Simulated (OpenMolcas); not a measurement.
# Run report: SiNHF3, excited-state calculation (part 1 of 3)

SiNHF3, multiplicity 2, SMILES [NH][Si](F)(F)F, computed with CASPT2/ANO-XS-VDZ, DKH2 (OpenMolcas 26.06).

The geometry comes from this level: PBE0-D4/def2-TZVP.

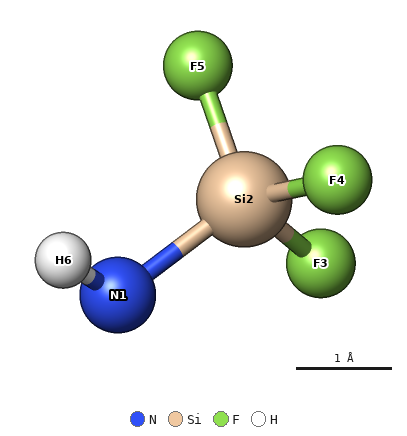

Figure 1. The input geometry (ball-and-stick view, seen at a tilt; atoms are numbered from 1 in the order of the input). Bond lengths as drawn: F–Si 1.57 Å, H–N 1.02 Å and N–Si 1.72 Å.

Input file:
```
>>> EXPORT MOLCAS_PRINT=2

&GATEWAY
 Coord
 6
 angstrom
 N       -0.974500       0.604600       0.713900
 Si       0.193600      -0.089600      -0.346100
 F       -0.087100       0.387600      -1.812600
 F        0.123100      -1.661400      -0.330200
 F        1.652300       0.359600       0.035600
 H       -0.865300       0.335400       1.693200
 Basis=ANO-XS-VDZ
 Group=NoSym

&SEWARD
 Relativistic=R02E00

&RASSCF
 FileOrb=$CurrDir/step2.RasOrb
 Spin=2
 Nactel=5 0 0
 Inactive=22
 Ras2=5
 CIRoot=2 2 1
 Thrs=1e-06 0.01 0.001
 OrbListing=Few
 OrbAppear=Compact

&CASPT2
 XMultistate=all
 Sig1=0.2
```

Machine: 1 thread of Intel Xeon (Granite Rapids), 64 GiB of memory available, shared host.

Command:
```bash
export MOLCAS_MEM=1860
pymolcas step4.input > step4.log
```

What the program printed:
```
--- Start Module: gateway ---

                                              &GATEWAY

                       available to each process: 1.9 GB of memory, 1 thread

++    Symmetry information:
      ---------------------

                    Character Table for C1

                             E
                    a        1  x, y, xy, Rz, z, xz, Ry, yz, Rx, I
--

++    Basis set information:
      ----------------------

      Basis set label: N.ANO-XS...3S2P.

      Electronic valence basis set:
      ------------------
      Associated Effective Charge   7.000000 au
      Associated Actual Charge      7.000000 au
      Nuclear Model: Finite nucleus - Gaussian distribution
        Gaussian exponent, Xi/bohr**(-2):  6.28656E+08

      Shell  nPrim  nBasis  Cartesian Spherical Contaminant
         s       8       3        X
         p       4       2        X

      Basis set label: SI.ANO-XS...4S3P.

      Electronic valence basis set:
      ------------------
      Associated Effective Charge  14.000000 au
      Associated Actual Charge     14.000000 au
      Nuclear Model: Finite nucleus - Gaussian distribution
        Gaussian exponent, Xi/bohr**(-2):  4.34677E+08

      Shell  nPrim  nBasis  Cartesian Spherical Contaminant
         s      11       4        X
         p       7       3        X

      Basis set label: F.ANO-XS...3S2P.

      Electronic valence basis set:
      ------------------
      Associated Effective Charge   9.000000 au
      Associated Actual Charge      9.000000 au
      Nuclear Model: Finite nucleus - Gaussian distribution
        Gaussian exponent, Xi/bohr**(-2):  5.35469E+08

      Shell  nPrim  nBasis  Cartesian Spherical Contaminant
         s       8       3        X
         p       4       2        X

      Basis set label: H.ANO-XS...2S.

      Electronic valence basis set:
      ------------------
      Associated Effective Charge   1.000000 au
      Associated Actual Charge      1.000000 au
      Nuclear Model: Finite nucleus - Gaussian distribution
        Gaussian exponent, Xi/bohr**(-2):  2.12482E+09

      Shell  nPrim  nBasis  Cartesian Spherical Contaminant
         s       4       2        X
--

++    Molecular structure info:
      -------------------------

                    ************************************************
                    **** Cartesian Coordinates / bohr, angstrom ****
                    ************************************************

     Center  Label                x              y              z                     x              y              z
        1      N1              -1.841538       1.142528       1.349075             -0.974500       0.604600       0.713900
        2      SI2              0.365851      -0.169319      -0.654034              0.193600      -0.089600      -0.346100
        3      F3              -0.164595       0.732458      -3.425318             -0.087100       0.387600      -1.812600
        4      F4               0.232625      -3.139591      -0.623988              0.123100      -1.661400      -0.330200
        5      F5               3.122394       0.679546       0.067274              1.652300       0.359600       0.035600
        6      H6              -1.635180       0.633814       3.199684             -0.865300       0.335400       1.693200

                    ***************************************
                    *    InterNuclear Distances / bohr    *
                    ***************************************

               1 N1            2 SI2           3 F3            4 F4            5 F5            6 H6
    1 N1       0.000000
    2 SI2      3.256679        0.000000
    3 F3       5.076921        2.962193        0.000000
    4 F4       5.150891        2.973410        4.795623        0.000000
    5 F5       5.147620        2.973111        4.796384        4.838844        0.000000
    6 H6       1.930318        4.415914        6.786973        5.687508        5.696367        0.000000

                    *******************************************
                    *    InterNuclear Distances / angstrom    *
                    *******************************************

               1 N1            2 SI2           3 F3            4 F4            5 F5            6 H6
    1 N1       0.000000
    2 SI2      1.723360        0.000000
    3 F3       2.686591        1.567525        0.000000
    4 F4       2.725734        1.573461        2.537734        0.000000
    5 F5       2.724003        1.573303        2.538137        2.560606        0.000000
    6 H6       1.021480        2.336801        3.591511        3.009700        3.014388        0.000000

                    **************************************
                    *    Valence Bond Angles / degree    *
                    **************************************
                          Atom centers                 Phi
                      3 F3       2 SI2      4 F4       107.79
                      3 F3       2 SI2      5 F5       107.82
                      4 F4       2 SI2      5 F5       108.92
--

            Nuclear Potential Energy            256.06495326 au

--- Stop Module: gateway /rc=_RC_ALL_IS_WELL_ ---

--- Start Module: seward ---

                                              &SEWARD

                       available to each process: 1.9 GB of memory, 1 thread

               SEWARD will generate:
                  Multipole Moment integrals up to order  2
                  Kinetic Energy integrals
                  Nuclear Attraction integrals (finite nuclei - Gaussian type)
                  One-Electron Hamiltonian integrals
                  Velocity integrals
                  Relativistic Douglas-Kroll-Hess integrals:
                    - Parametrization         : EXP
                    - DKH order of Hamiltonian: 2
                    - DKH order of Properties : 0
                         - multipole moment operators
                         - electric potential operators
                         - contact operators
                  Orbital angular momentum around (  0.4342  -0.2092  -0.7185 )
                  Velocity quadrupole around (  0.4342  -0.2092  -0.7185 )
                  Two-Electron Repulsion integrals

                   Integrals are discarded if absolute value <: 1.00E-14
                   Integral cutoff threshold is set to       <: 1.00E-16

            Nuclear Potential Energy            256.06495326 au

      Basis set specifications :
      Symmetry species         a
      Basis functions           51

--- Stop Module: seward /rc=_RC_ALL_IS_WELL_ ---

--- Start Module: rasscf ---

                                              &RASSCF

                       available to each process: 1.9 GB of memory, 1 thread

      Header of the ONEINT file:
      --------------------------

      OrdInt status: non-squared

      Cartesian coordinates in angstrom:
      -----------------------------------------------------
      No.  Label        X            Y            Z
      -----------------------------------------------------
       1   N1        -0.97450000   0.60460000   0.71390000
       2   SI2        0.19360000  -0.08960000  -0.34610000
       3   F3        -0.08710000   0.38760000  -1.81260000
       4   F4         0.12310000  -1.66140000  -0.33020000
       5   F5         1.65230000   0.35960000   0.03560000
       6   H6        -0.86530000   0.33540000   1.69320000
      -----------------------------------------------------
      Nuclear repulsion energy =  256.06495326

++    Wave function specifications:
      -----------------------------

      Number of closed shell electrons          44
      Number of electrons in active shells       5
      Max number of holes in RAS1 space          0
      Max nr of electrons in RAS3 space          0
      Number of inactive orbitals               22
      Number of active orbitals                  5
      Number of secondary orbitals              24
      Spin quantum number                      0.5
      State symmetry                             1
--

++    Orbital specifications:
      -----------------------

      Symmetry species                           1
                                                 a
      Frozen orbitals                            0
      Inactive orbitals                         22
      Active orbitals                            5
      RAS1 orbitals                              0
      RAS2 orbitals                              5
      RAS3 orbitals                              0
      Secondary orbitals                        24
      Deleted orbitals                           0
      Number of basis functions                 51
--

++    CI expansion specifications:
      ----------------------------

      Number of CSFs                            75
      Number of determinants                   100
      Number of root(s) required                 2
      Root chosen for geometry opt.              2
      CI roots used                              1     2
      weights                                0.500 0.500
      highest root included in the CI            2
      max. size of the explicit Hamiltonian     75
--

++    Optimization specifications:
      ----------------------------

      RASSCF algorithm: Conventional
      Maximum number of macro iterations       200
      Maximum number of SX iterations          100
      Threshold for RASSCF energy            1.000E-06
      Threshold for max MO rotation          1.000E-02
      Threshold for max BLB element          1.000E-03
      Level shift parameter                  5.000E-01
      Make Quasi-Newton update
--

      The MO-coefficients are taken from the file:
      step2.RasOrb
      Title: RASSCF average (pseudo-natural) orbitals

      Total molecular charge    0.00

      ************************************************************************************************************************
      *                                            Wave function control section                                             *
      ************************************************************************************************************************

                                         RASSCF iterations: Energy and convergence statistics
                                         ----------------------------------------------------

          iter iter root      energy       change     param      element    value   shift minimum  type update hh:mm:ss
 Nr of preliminary CI iterations:   1
        1   1    4    0  -643.16818364    0.00E+00  -9.56E-06    5  26 1  4.01E-06   0.20   0.00    SX    NO    0:00:00
        2   1    3    0  -643.16818364   -1.24E-10  -7.04E-06   13  23 1  1.23E-06   0.20   0.00    SX    NO    0:00:00
        3   1    3    0  -643.16818364   -3.75E-11  -6.11E-06   13  23 1  7.09E-07   0.20   0.00    SX    NO    0:00:00
        4   1    3    0  -643.16818364   -2.03E-11  -5.72E-06   13  23 1  4.15E-07   0.20   0.00    SX    NO    0:00:00
      Convergence after  4 iterations
        5   1    3    0  -643.16818364   -1.23E-11  -5.72E-06   13  23 1  2.51E-07   0.20   0.00    SX    NO    0:00:00

      ************************************************************************************************************************
                                                      Wave function printout:
                       occupation of active orbitals, and spin coupling of open shells (u,d: Spin up or down)
      ************************************************************************************************************************

      Note: transformation to natural orbitals
      has been made, which may change the order of the CSFs.

      printout of CI-coefficients larger than  0.05 for root  1
      energy=    -643.176321
      conf/sym  11111     Coeff  Weight
             1  22u00  -0.99323 0.98650
            23  2u0du   0.05998 0.00360
            30  20u20  -0.07122 0.00507

      printout of CI-coefficients larger than  0.05 for root  2
      energy=    -643.160046
      conf/sym  11111     Coeff  Weight
             3  u2200  -0.98992 0.97994
            29  u2002   0.07150 0.00511
            46  u0220   0.06908 0.00477

      Natural orbitals and occupation numbers for root  1
      sym 1:   1.998388   1.981060   0.995824   0.019354   0.005374

      Natural orbitals and occupation numbers for root  2
      sym 1:   0.999272   1.981994   1.980692   0.019108   0.018934

      ************************************************************************************************************************
      *                                                    Final results                                                     *
      ************************************************************************************************************************

++    Final optimization conditions:
      ------------------------------
```

The OpenMolcas run behind this (6 atoms in its input) needed 2.4 s on one thread of Intel Xeon 6975P-C (Granite Rapids). The machine was shared, so the time is rough.
